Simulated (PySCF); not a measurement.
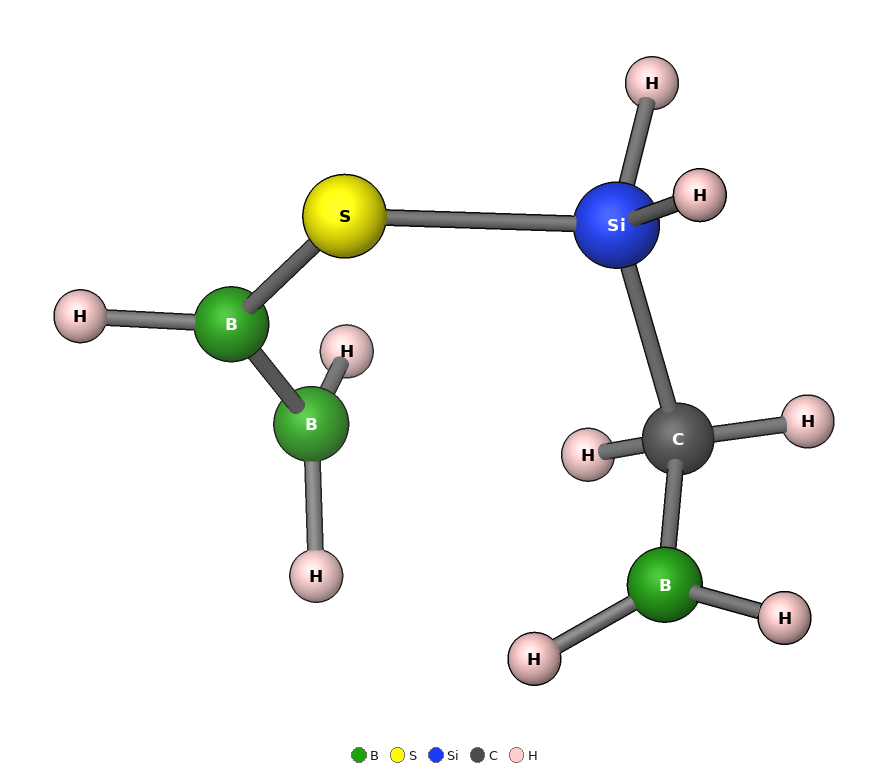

The geometry was computed by an optimisation with GFN2-xTB. No frequency run is at hand to confirm it as a minimum. Properties computed with ωB97X-D/def2-SVPD, gas phase (PySCF 2.14.0). Excitations: vertical, linear response.

Question: Estimate the mean static polarisability.

Answer: 100.0 bohr³.

Question: What is the LUMO energy (Kohn–Sham orbital)?

Answer: −0.04 eV.

Question: Give the lowest vertical singlet excitation at this level.

Answer: 4.81 eV.

Question: Estimate the dipole moment.

Answer: 1.80 D.

The geometry is semi-empirical. Around B, Si such bond lengths and angles can be off by a tenth of an ångström or more and by several degrees, and values that hang on the shape move with them.

Timing: the TDDFT wB97X-D/def2-SVPD run behind this (15 atoms in its input) took 70 s on one thread of Intel Xeon at 2.5 GHz, with a peak memory of 0.86 GiB. The host was shared with other jobs.
